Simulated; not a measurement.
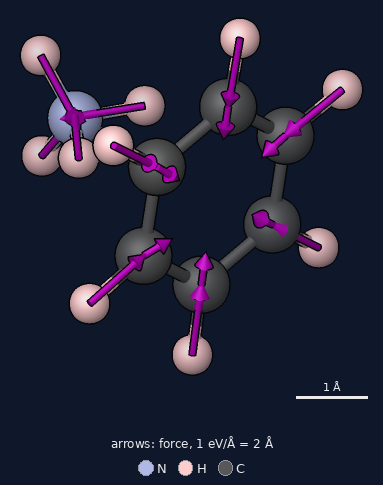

Starting geometry of C$_{6}$H$_{10}$N (charge +1) with the computed forces as purple arrows. The picture is a ball-and-stick view, seen at a tilt.

Computed with RKS PBE0-D4/def2-TZVP.

Input file:
```yaml
crystal:
  periodic: [false, false, false]
  atoms:
    - {symbol: N, position_ang: [-0.255848, -0.192128, -2.034791]}
    - {symbol: H, position_ang: [0.119632, -1.027616, -1.542041]}
    - {symbol: H, position_ang: [0.423693, 0.144946, -2.737036]}
    - {symbol: H, position_ang: [-0.393166, 0.530097, -1.271785]}
    - {symbol: H, position_ang: [-1.156940, -0.417962, -2.488229]}
    - {symbol: C, position_ang: [-0.392693, -1.217502, 1.068340]}
    - {symbol: C, position_ang: [0.990487, -1.013040, 0.887810]}
    - {symbol: C, position_ang: [1.487871, 0.281849, 0.646765]}
    - {symbol: C, position_ang: [0.600728, 1.374097, 0.579564]}
    - {symbol: C, position_ang: [-0.784662, 1.169597, 0.756892]}
    - {symbol: C, position_ang: [-1.280023, -0.127117, 1.006479]}
    - {symbol: H, position_ang: [-0.775352, -2.226098, 1.288184]}
    - {symbol: H, position_ang: [1.686424, -1.862498, 0.968678]}
    - {symbol: H, position_ang: [2.570724, 0.444916, 0.536579]}
    - {symbol: H, position_ang: [0.989633, 2.391324, 0.418665]}
    - {symbol: H, position_ang: [-1.473643, 2.028541, 0.739552]}
    - {symbol: H, position_ang: [-2.356564, -0.281206, 1.176174]}
basis:
  gaussian: {orbitals: def2-TZVP}
total_charge: 1
hamiltonian: {xc: pbe0, dispersion: d4}
relax: {f_tol: 0.005, max_steps: 200}
```

Run as
```bash
dft run in.yaml --threads 2 --pin off --events-out ev --progress --plain --max-ram 22528MiB --backend cuda --devices 0, --max-vram 18GiB
```

Question: What follows when this structure is relaxed?

Answer: It isn't relaxed: the largest force vector, on H4, is 0.66 eV/Å. The final displacements follow the starting forces only in part (cosine between the two patterns 0.66). The atom that moves furthest after the best rigid fit is H4 (0.051 Å). Largest moves by element: H 0.051 Å, C 0.029 Å, N 0.027 Å. Some distances before and after: N1–H4 1.060 → 1.039 Å, C10–C11 1.410 → 1.393 Å, C10–H16 1.101 → 1.084 Å, N1–H2 1.040 → 1.024 Å. The energy falls by 2.22 kcal/mol in 5 geometry steps. The largest force component goes from 0.57 to 0.0024 eV/Å. The run took about 14 s of wall time on a shared GPU.

Hardware used: one NVIDIA H100 GPU, with 2 threads of AMD EPYC 7R13. The host and GPU were shared with other jobs. The program was a development build.
